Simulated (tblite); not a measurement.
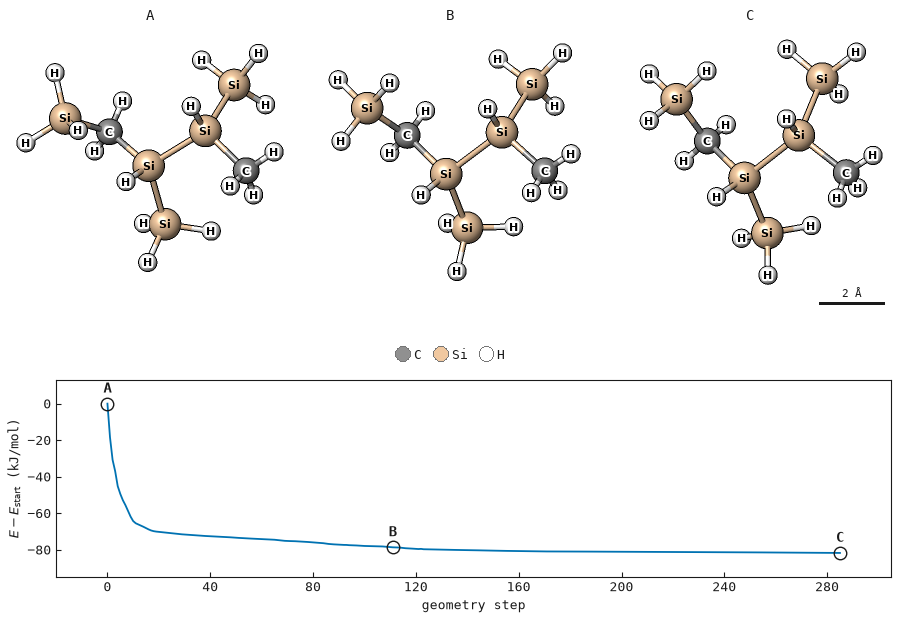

Frames of a relaxation of C2H16Si5, marked on the history of the run. A ball-and-stick model, seen face on.

All numbers below come from tblite, GFN2-xTB geometry optimisation, gas phase. 

Question: What happens along the run?

Answer: The largest move after the best rigid fit is that of an H atom, 2.25 Å. Largest moves by element: H 2.25 Å, Si 0.72 Å, C 0.30 Å. Some distances before and after: Si–Si 2.211 → 2.342 Å, Si–Si 2.204 → 2.324 Å, Si–Si 2.232 → 2.327 Å, C–Si 1.849 → 1.917 Å. Bond angles that change, for instance: Si–C–Si 107.5° → 116.4°, Si–Si–H 107.1° → 115.7°, H–C–H 113.4° → 105.7°. Among other motions, groups turn about C–Si by about 50°, C–Si by about 35°, Si–Si by about 20°. Over 285 geometry steps the energy falls by 81.7 kJ/mol. The run took 3.3 s on 1 thread of Arm Neoverse V2, with other jobs on the host. From step 0 to 111: an H atom moves most (1.55 Å), energy −78.7 kJ/mol. From step 111 to 285: H atoms move most (0.85 Å), energy −3.08 kJ/mol.
